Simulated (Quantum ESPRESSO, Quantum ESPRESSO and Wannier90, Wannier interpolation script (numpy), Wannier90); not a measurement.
# 2H NiSe2 monolayer: spin Hall conductivity from Wannier functions

Wanted: a Wannier model of 2H NiSe2 monolayer with spin–orbit coupling and its spin Hall conductivity.

Calculated with Quantum ESPRESSO and Wannier90; PBE, plane waves, spinors with spin–orbit coupling; Wannier interpolation.

**1. The structure**

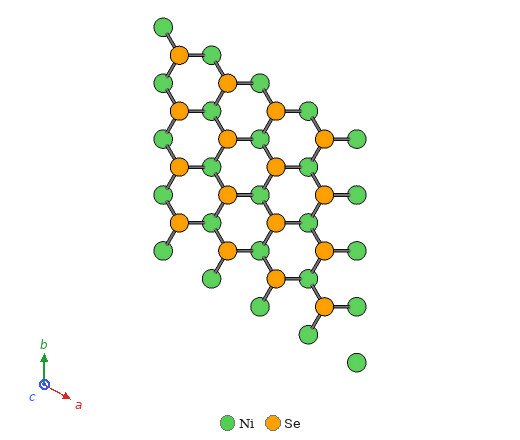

The starting structure, seen from above (nickel green, selenium orange). 4×4×1 cells are drawn. Bonds to atoms that aren't drawn are left out. Some periodic images of atoms are drawn too.

The cell holds 3 atoms: 1 Ni and 2 Se. Cell: a = 3.109 Å, b = 3.109 Å, c = 16.160 Å, α = 90.0°, β = 90.0°, γ = 120.0°. own sheet built from covalent radii, 13 A of vacuum; start for a relaxation. Vacuum lies along c.

 

**2. Coarse relaxation**

The built sheet is only a guess, so atoms and in-plane cell are relaxed first, cheaply: no spin–orbit coupling and a coarse mesh. The height of the cell is held.

relax.in reads:

```
&control
  calculation = 'vc-relax', prefix = 'w', outdir = './tmp', pseudo_dir = './pseudo', forc_conv_thr = 2e-03, etot_conv_thr = 1e-5, nstep = 45
/
&system
  ibrav = 0, nat = 3, ntyp = 2
  ecutwfc = 88
  occupations = 'smearing', smearing = 'fd', degauss = 0.003675
/
&electrons
  conv_thr = 1e-09, mixing_beta = 0.4, electron_maxstep = 100
/
&ions
/
&cell
  cell_dofree = '2Dxy', press_conv_thr = 2.0
/
CELL_PARAMETERS angstrom
 3.1085600000 0.0000000000 0.0000000000
 -1.5542800000 2.6920920000 0.0000000000
 0.0000000000 0.0000000000 16.1600000000
ATOMIC_SPECIES
 Ni 1.0 Ni.upf
 Se 1.0 Se.upf
ATOMIC_POSITIONS crystal
 Ni 0.0000000000 0.0000000000 0.5000000000
 Se 0.3333333300 0.6666666700 0.5977798900
 Se 0.3333333300 0.6666666700 0.4022201100
K_POINTS automatic
 6 6 1 0 0 0
```

Started as:

```console
OMP_NUM_THREADS=1 mpirun -n 4 pw.x -nk 4 -in relax.in > relax.out
```

The program printed:

```text
[excerpt: banner, timings and solver notes left out]
Program PWSCF v.7.5 starts
     bravais-lattice index     =            0
     lattice parameter (alat)  =       5.8743  a.u.
     unit-cell volume          =     912.6140 (a.u.)^3
     number of atoms/cell      =            3
     number of atomic types    =            2
     number of electrons       =        50.00
     number of Kohn-Sham states=           30
[...]
Called by electrons:
     Called by c_bands:
     Called by *egterg:
     Called by h_psi:
                                        0.00s GPU  (    1025 calls)
     General routines
     Parallel routines
=------------------------------------------------------------------------------=
   JOB DONE.
=------------------------------------------------------------------------------=
=------------------------------------------------------------------------------=
   JOB DONE.
=------------------------------------------------------------------------------=
[key lines of the parts left out:]
!    total energy              =    -820.53451164 Ry
the Fermi energy is     1.3608 ev
convergence has been achieved in  14 iterations
```

Elapsed: 3.1 min, on 4 MPI ranks of Arm Neoverse V1, shared host; 12 min of CPU time.

Over 12 geometries the lattice constant goes from 3.109 to 3.303 Å and the thickness between the outer atoms from 3.16 to 2.88 Å; the total force ends at 0.003 eV/Å.

**3. Relaxation**

A finer mesh and a tighter force limit carry the relaxation on; a new start also renews the basis for the changed cell.

relax.in reads:

```
&control
  calculation = 'vc-relax', prefix = 'w', outdir = './tmp', pseudo_dir = './pseudo', forc_conv_thr = 4e-04, etot_conv_thr = 1e-5, nstep = 45
/
&system
  ibrav = 0, nat = 3, ntyp = 2
  ecutwfc = 88
  occupations = 'smearing', smearing = 'fd', degauss = 0.003675
/
&electrons
  conv_thr = 1e-09, mixing_beta = 0.4, electron_maxstep = 100
/
&ions
/
&cell
  cell_dofree = '2Dxy', press_conv_thr = 0.5
/
CELL_PARAMETERS angstrom
 3.3025053818 0.0000000000 0.0000000000
 -1.6512526909 2.8600535568 0.0000000000
 0.0000000000 0.0000000000 16.1600000000
ATOMIC_SPECIES
 Ni 1.0 Ni.upf
 Se 1.0 Se.upf
ATOMIC_POSITIONS crystal
 Ni 0.0000000000 -0.0000000000 0.5000000000
 Se 0.3333333333 0.6666666667 0.5891219131
 Se 0.3333333333 0.6666666667 0.4108780869
K_POINTS automatic
 8 8 1 0 0 0
```

The program printed:

```text
[excerpt: banner, timings and solver notes left out]
[banner, memory and clock lines left out]
     bravais-lattice index     =            0
     lattice parameter (alat)  =       6.2408  a.u.
     unit-cell volume          =    1030.0437 (a.u.)^3
     number of atoms/cell      =            3
     number of atomic types    =            2
     number of electrons       =        50.00
     number of Kohn-Sham states=           30
[...]
total   stress  (Ry/bohr**3)                   (kbar)     P=        2.88
   0.00003448   0.00000000  -0.00000000            5.07        0.00       -0.00
   0.00000000   0.00003448  -0.00000000            0.00        5.07       -0.00
   0.00000000  -0.00000000  -0.00001026            0.00       -0.00       -1.51
     XML data file, charge density, pseudopotentials, collected wavefunctions
                                        0.00s GPU  (    1910 calls)
                                        0.00s GPU  (    1910 calls)
[key lines of the parts left out:]
!    total energy              =    -820.53985539 Ry
the Fermi energy is     1.1014 ev
convergence has been achieved in  13 iterations
```

Elapsed: 6.3 min, on 4 MPI ranks; 25 min of CPU time.

Over 16 geometries the lattice constant goes from 3.303 to 3.419 Å and the thickness between the outer atoms from 2.88 to 2.72 Å; the total force ends at 0.0065 eV/Å.

**4. The state with spin–orbit coupling**

A spin Hall current needs spin–orbit coupling here, so the states are spinors from the start. The run fixes the density and the energy scale for the windows of the Wannier step.

scf.in reads:

```
&control
  calculation = 'scf', prefix = 'w', outdir = './tmp', pseudo_dir = './pseudo'
/
&system
  ibrav = 0, nat = 3, ntyp = 2
  ecutwfc = 83
  occupations = 'smearing', smearing = 'mp', degauss = 0.009996
  nbnd = 59
  noncolin = .true., lspinorb = .true.
/
&electrons
  conv_thr = 1e-09, mixing_beta = 0.1, mixing_mode = 'plain', electron_maxstep = 100
/
CELL_PARAMETERS angstrom
 3.41866809 0.00000000 0.00000000
 -1.70933404 2.96065341 0.00000000
 0.00000000 0.00000000 16.16000000
ATOMIC_SPECIES
 Ni 1.0 Ni.upf
 Se 1.0 Se.upf
ATOMIC_POSITIONS crystal
 Ni -0.00000000 -0.00000000 0.50000000
 Se 0.33333333 0.66666667 0.58428131
 Se 0.33333333 0.66666667 0.41571869
K_POINTS automatic
 7 7 1 0 0 0
```

Started as:

```console
OMP_NUM_THREADS=1 mpirun -n 4 pw.x -nk 4 -in scf.in > scf.out
```

The program printed:

```text
[excerpt: banner, timings and solver notes left out]
[banner, memory and clock lines left out]
     bravais-lattice index     =            0
     lattice parameter (alat)  =       6.4603  a.u.
     unit-cell volume          =    1103.7799 (a.u.)^3
     number of atoms/cell      =            3
     number of atomic types    =            2
     number of electrons       =        50.00
     number of Kohn-Sham states=           59
     kinetic-energy cutoff     =      83.0000  Ry
     charge density cutoff     =     332.0000  Ry
     scf convergence threshold =      1.0E-09
     mixing beta               =       0.1000
     number of iterations used =            8  plain     mixing
     Exchange-correlation= PBE
                           (   1   4   3   4   0   0   0)
     Non magnetic calculation with spin-orbit
     celldm(1)=   6.460346  celldm(2)=   0.000000  celldm(3)=   0.000000
     celldm(4)=   0.000000  celldm(5)=   0.000000  celldm(6)=   0.000000
     crystal axes: (cart. coord. in units of alat)
               a(1) = (   1.000000   0.000000   0.000000 )
               a(2) = (  -0.500000   0.866025   0.000000 )
               a(3) = (   0.000000   0.000000   4.726987 )
     reciprocal axes: (cart. coord. in units 2 pi/alat)
               b(1) = (  1.000000  0.577350 -0.000000 )
               b(2) = (  0.000000  1.154701  0.000000 )
               b(3) = (  0.000000 -0.000000  0.211551 )
     PseudoPot. # 1 for Ni read from file:
     ./pseudo/Ni.upf
     Pseudo is Norm-conserving + core correction, Zval = 18.0
     Generated using ONCVPSP code by D. R. Hamann
     PseudoPot. # 2 for Se read from file:
     ./pseudo/Se.upf
     Pseudo is Norm-conserving + core correction, Zval = 16.0
     Generated using ONCVPSP code by D. R. Hamann
     atomic species   valence    mass     pseudopotential
     Ni               18.00     1.00000     Ni( 1.00)
     Se               16.00     1.00000     Se( 1.00)
     12 Sym. Ops. (no inversion) found
   Cartesian axes
     site n.     atom                  positions (alat units)
         1        Ni     tau(   1) = (   0.0000000   0.0000000   2.3634936  )
         2        Se     tau(   2) = (  -0.0000000   0.5773503   2.7618902  )
         3        Se     tau(   3) = (  -0.0000000   0.5773503   1.9650969  )
     number of k points=     8  Methfessel-Paxton smearing, width (Ry)=  0.0100
                       cart. coord. in units 2pi/alat
        k(    1) = (   0.0000000   0.0000000   0.0000000), wk =   0.0204082
[... cut ...]
   -47.9159 -47.9159 -47.9111 -47.9111 -47.8805 -47.8805 -47.8796 -47.8796
   -47.0265 -47.0265 -47.0165 -47.0164 -47.0097 -47.0096 -47.0052 -47.0052
   -46.9785 -46.9785 -46.9781 -46.9781 -13.7506 -13.7495 -11.9341 -11.9338
    -4.2449  -4.2444  -3.5888  -3.5812  -2.5217  -2.4329  -2.2616  -2.1710
    -2.1251  -2.1190  -1.0180  -0.9862  -0.1676  -0.1268   0.3811   0.4011
     0.6488   0.6642   1.0283   1.1024   2.1206   2.1209   5.9104   5.9136
     6.5819   6.5820   7.3431
          k = 0.1429 0.4124 0.0000 ( 14089 PWs)   bands (ev):
  -102.5102-102.5102 -64.4003 -64.4002 -62.3148 -62.3148 -62.0217 -62.0215
   -47.9158 -47.9157 -47.9111 -47.9110 -47.8802 -47.8801 -47.8794 -47.8793
   -47.0263 -47.0262 -47.0163 -47.0162 -47.0098 -47.0096 -47.0053 -47.0052
   -46.9781 -46.9780 -46.9776 -46.9775 -13.1925 -13.1892 -11.4804 -11.4798
    -4.7667  -4.7505  -3.6565  -3.6411  -3.3208  -3.2679  -2.4802  -2.3909
    -2.2738  -2.2679  -1.1982  -1.1181  -0.8569  -0.8536  -0.3780  -0.3317
     0.1703   0.2568   1.4332   1.4792   2.1104   2.1156   5.9324   5.9480
     7.4703   7.4900   7.6576
          k = 0.1429 0.5774 0.0000 ( 14058 PWs)   bands (ev):
  -102.5101-102.5101 -64.4004 -64.4003 -62.3149 -62.3148 -62.0221 -62.0219
   -47.9158 -47.9156 -47.9111 -47.9109 -47.8800 -47.8799 -47.8793 -47.8792
   -47.0262 -47.0261 -47.0162 -47.0161 -47.0098 -47.0096 -47.0053 -47.0052
   -46.9779 -46.9778 -46.9773 -46.9772 -12.8984 -12.8936 -11.2455 -11.2447
    -5.2984  -5.2766  -3.8091  -3.7528  -3.3961  -3.3951  -2.5615  -2.4765
    -2.3826  -2.3691  -1.1860  -1.1393  -1.0941  -1.0055  -0.7009  -0.6014
     0.0426   0.1764   1.5089   1.5375   2.3351   2.3522   5.3119   5.3326
     7.4623   7.4639   8.3518
          k = 0.2857 0.4949 0.0000 ( 14063 PWs)   bands (ev):
  -102.5101-102.5101 -64.4005 -64.4003 -62.3150 -62.3149 -62.0222 -62.0219
   -47.9158 -47.9156 -47.9111 -47.9109 -47.8800 -47.8798 -47.8793 -47.8791
   -47.0262 -47.0261 -47.0162 -47.0160 -47.0098 -47.0095 -47.0054 -47.0051
   -46.9779 -46.9777 -46.9773 -46.9772 -12.8380 -12.8309 -11.1922 -11.1910
    -4.8201  -4.7552  -3.7495  -3.6380  -3.5364  -3.4924  -3.2964  -3.2647
    -2.6162  -2.4587  -1.3127  -1.2715  -1.0649  -0.9955  -0.8001  -0.7052
     0.1521   0.3009   0.9930   1.0249   2.3879   2.4121   5.8830   5.8957
     7.0196   7.0477   8.7450
     the Fermi energy is     1.0908 ev
!    total energy              =    -820.40493224 Ry
     estimated scf accuracy    <          5.1E-10 Ry
     smearing contrib. (-TS)   =      -0.00038948 Ry
     internal energy E=F+TS    =    -820.40454277 Ry
     The total energy is F=E-TS. E is the sum of the following terms:
     one-electron contribution =   -2932.66120543 Ry
     hartree contribution      =    1463.18137577 Ry
     xc contribution           =    -139.63532103 Ry
     ewald contribution        =     788.71060792 Ry
     convergence has been achieved in  18 iterations
     XML data file, charge density, pseudopotentials, collected wavefunctions
                                        0.00s GPU  (     150 calls)
                                        0.00s GPU  (     150 calls)
```

The job ended after 1.9 min (4 MPI ranks).

This step gave:

```
Fermi energy : 1.091 eV
```

The run, held to time reversal, converged; its Fermi energy lies at 1.09 eV on this program's zero.

**5. States along a path**

A path that lies mostly off the mesh serves as the test of the interpolation.

bands.in reads:

```
&control
  calculation = 'bands', prefix = 'w', outdir = './tmp', pseudo_dir = './pseudo', verbosity = 'low'
/
&system
  ibrav = 0, nat = 3, ntyp = 2
  ecutwfc = 83
  occupations = 'smearing', smearing = 'mp', degauss = 0.009996
  nbnd = 59
  noncolin = .true., lspinorb = .true.
/
&electrons
  conv_thr = 1e-09, mixing_beta = 0.1, mixing_mode = 'plain', electron_maxstep = 100, diago_full_acc = .true.
/
CELL_PARAMETERS angstrom
 3.41866809 0.00000000 0.00000000
 -1.70933404 2.96065341 0.00000000
 0.00000000 0.00000000 16.16000000
ATOMIC_SPECIES
 Ni 1.0 Ni.upf
 Se 1.0 Se.upf
ATOMIC_POSITIONS crystal
 Ni -0.00000000 -0.00000000 0.50000000
 Se 0.33333333 0.66666667 0.58428131
 Se 0.33333333 0.66666667 0.41571869
K_POINTS crystal_b
4
 0.00000000 0.00000000 0.00000000 10
 0.50000000 0.00000000 0.00000000 10
 0.33333333 0.33333333 0.00000000 10
 0.00000000 0.00000000 0.00000000 10
```

Started as:

```console
OMP_NUM_THREADS=1 mpirun -n 4 pw.x -nk 4 -in bands.in > bands.out
```

The program printed:

```text
[excerpt: banner, timings and solver notes left out]
[banner, memory and clock lines left out]
     bravais-lattice index     =            0
     lattice parameter (alat)  =       6.4603  a.u.
     unit-cell volume          =    1103.7799 (a.u.)^3
     number of atoms/cell      =            3
     number of atomic types    =            2
     number of electrons       =        50.00
     number of Kohn-Sham states=           59
     kinetic-energy cutoff     =      83.0000  Ry
     charge density cutoff     =     332.0000  Ry
     Exchange-correlation= PBE
[...]
-47.9158 -47.9158 -47.9110 -47.9110 -47.8808 -47.8808 -47.8798 -47.8798
   -47.0266 -47.0266 -47.0166 -47.0166 -47.0094 -47.0094 -47.0050 -47.0050
   -46.9789 -46.9789 -46.9787 -46.9787 -14.3389 -14.3389 -12.4196 -12.4196
    -4.8100  -4.8100  -2.2936  -2.2936  -2.2868  -2.2868  -1.8488  -1.8488
    -1.7093  -1.7093  -0.6916  -0.6916  -0.1072  -0.1072   1.9527   1.9527
     2.1067   2.1067   2.1099   2.1099   2.4465   2.4465   4.8613   4.8613
     5.6056   5.6056   5.7442
     XML data file, pseudopotentials, collected wavefunctions
                                        0.00s GPU  (     446 calls)
                                        0.00s GPU  (     446 calls)
```

The job ended after 4.3 min (4 MPI ranks).

**6. States on the Wannier mesh**

This interface needs every point of a uniform mesh, without symmetry, and many empty states for the outer window.

nscf.in reads:

```
&control
  calculation = 'nscf', prefix = 'w', outdir = './tmp', pseudo_dir = './pseudo', verbosity = 'low'
/
&system
  ibrav = 0, nat = 3, ntyp = 2
  ecutwfc = 83
  occupations = 'smearing', smearing = 'mp', degauss = 0.009996
  nbnd = 122
  noncolin = .true., lspinorb = .true.
  nosym = .true., noinv = .true.
/
&electrons
  conv_thr = 1e-09, mixing_beta = 0.1, mixing_mode = 'plain', electron_maxstep = 100, diago_full_acc = .true.
/
CELL_PARAMETERS angstrom
 3.41866809 0.00000000 0.00000000
 -1.70933404 2.96065341 0.00000000
 0.00000000 0.00000000 16.16000000
ATOMIC_SPECIES
 Ni 1.0 Ni.upf
 Se 1.0 Se.upf
ATOMIC_POSITIONS crystal
 Ni -0.00000000 -0.00000000 0.50000000
 Se 0.33333333 0.66666667 0.58428131
 Se 0.33333333 0.66666667 0.41571869
K_POINTS crystal
25
 0.0000000000 0.0000000000 0.0000000000 0.04000000
 0.0000000000 0.2000000000 0.0000000000 0.04000000
 0.0000000000 0.4000000000 0.0000000000 0.04000000
 ... (the rest of the uniform mesh)
```

Started as:

```console
OMP_NUM_THREADS=1 mpirun -n 4 pw.x -nk 4 -in nscf.in > nscf.out
```

The program printed:

```text
[excerpt: banner, timings and solver notes left out]
[banner, memory and clock lines left out]
     bravais-lattice index     =            0
     lattice parameter (alat)  =       6.4603  a.u.
     unit-cell volume          =    1103.7799 (a.u.)^3
     number of atoms/cell      =            3
     number of atomic types    =            2
     number of electrons       =        50.00
     number of Kohn-Sham states=          122
     kinetic-energy cutoff     =      83.0000  Ry
     charge density cutoff     =     332.0000  Ry
[...]
15.6502  15.6503  15.7198  15.7215  16.0982  16.0997  16.1106  16.1144
    16.8312  16.8402  17.7578  17.7855  18.2364  18.2380  18.6369  18.6412
    18.8012  18.8141  18.9656  18.9810  19.3201  19.3226  19.8240  19.8267
    21.5006  21.5047  21.5259  21.5334  21.7593  21.7597  22.3266  22.3275
    22.3518  22.3562
     the Fermi energy is     1.1606 ev
     (compare with:     1.0908 eV, computed in scf)
     XML data file, pseudopotentials, collected wavefunctions
                                        0.00s GPU  (     445 calls)
                                        0.00s GPU  (     445 calls)
```

Elapsed: 11 min, on 4 MPI ranks.

**7. The interface to Wannier90**

Overlaps between neighbouring points give spreads and the position operator; the spin matrices serve the spin current.

pw2wan.in reads:

```
&inputpp
  outdir = './tmp', prefix = 'w', seedname = 'w'
  write_mmn = .true., write_amn = .true., write_spn = .true., spn_formatted = .true.
/
```

Started as:

```console
OMP_NUM_THREADS=1 mpirun -n 4 pw2wannier90.x -in pw2wan.in > pw2wannier90.out
```

The program printed:

```text
[excerpt: banner, timings and solver notes left out]
[banner, memory and clock lines left out]
     Reading nscf_save data
     ./tmp/w.save/
     IMPORTANT: XC functional enforced from input :
     Exchange-correlation= PBE
                           (   1   4   3   4   0   0   0)
     Any further DFT definition will be discarded
     Please, verify this is what you really want
     Reading collected, re-writing distributed wavefunctions
      Spin CASE ( non-collinear )
  Wannier mode is: standalone
  -----------------
  *** Reading nnkp
  -----------------
[...]
0.000000    0.000000    2.363494  2  1  1    1.000000
[... cut ...]
  *** Compute  A projections
  Number of local k points =       25
  AMN calculated
  ---------------
  *** Compute  M
  ---------------
  Number of local k points =       25
  MMN calculated
  ------------------
  *** Compute  Spin
  ------------------
  Number of local k points =       25
  SPIN calculated
  *** Orbital terms are not computed
  *** SHC terms are not computed
  ----------------
  *** Write bands
  ----------------
  *** Plot info is not printed
  *** Parity info is not printed
  ------------
  *** Stop pp
  ------------
     Internal routines:
     Internal routines:
```

It took 64 s on 4 MPI ranks.

(Part 1 of 3 ends here.)

[Logs and program files are shortened in this print: banners, set-up blocks, solver, clock and traceback lines can be left out without a mark of their own.]

[Logs are printed without paths, hosts, clocks, repeated set-up lines and the standing remarks that a program may print on its own settings, such as how far it seeks lower states.]

[Hosts, paths, dates, database ids (printed as entryN), source tags and the programs' standing remarks are cut or masked in the printed files.]

[Where a cell is said to come from a database of computed structures, the database is the Materials Project.]

[Lattice constants of own cells that a recipe calls measured were typed without a cited source.]
